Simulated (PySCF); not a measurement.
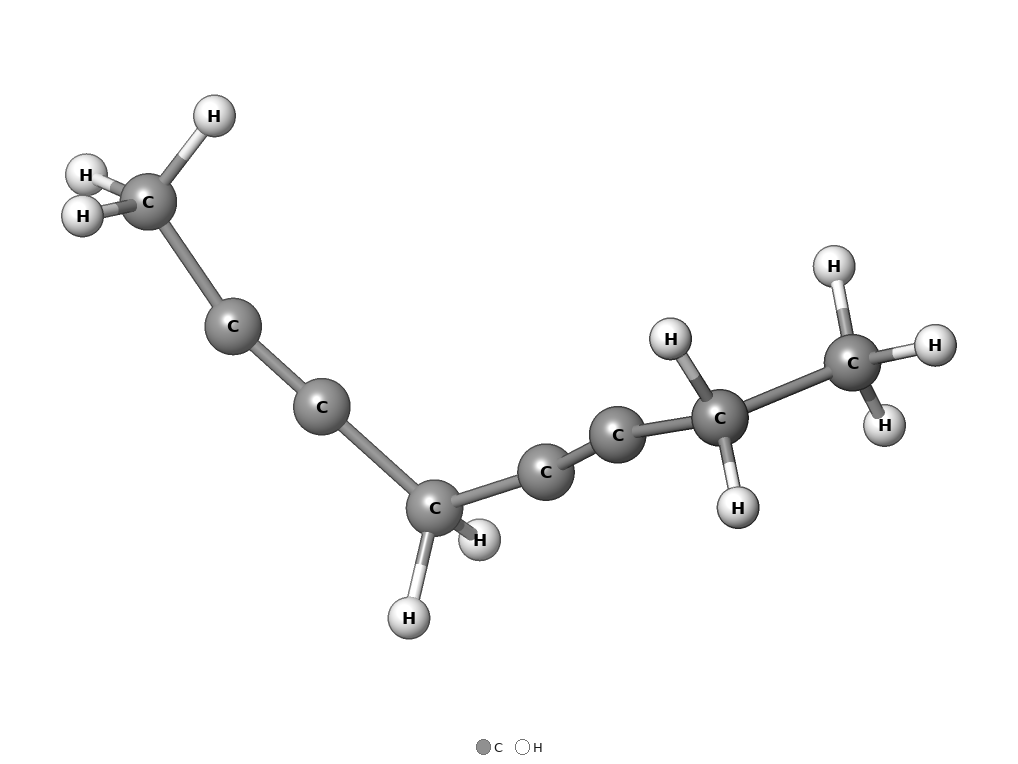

Geometry: a frame of a GFN2-xTB molecular-dynamics simulation, not a minimum. Properties computed with PBE0/pcSseg-1, gas phase (PySCF 2.14.0).

What is the HOMO energy (Kohn–Sham orbital)?

Answer. −6.90 eV.

Estimate the LUMO energy (Kohn–Sham orbital).

Answer. 0.85 eV.

What is the dipole moment?

Answer. 0.57 D.

Cost: the PBE0/pcSseg-1 NMR shielding run behind this (18 atoms in its input) needed 66 s of wall time on one thread (processor not recorded).
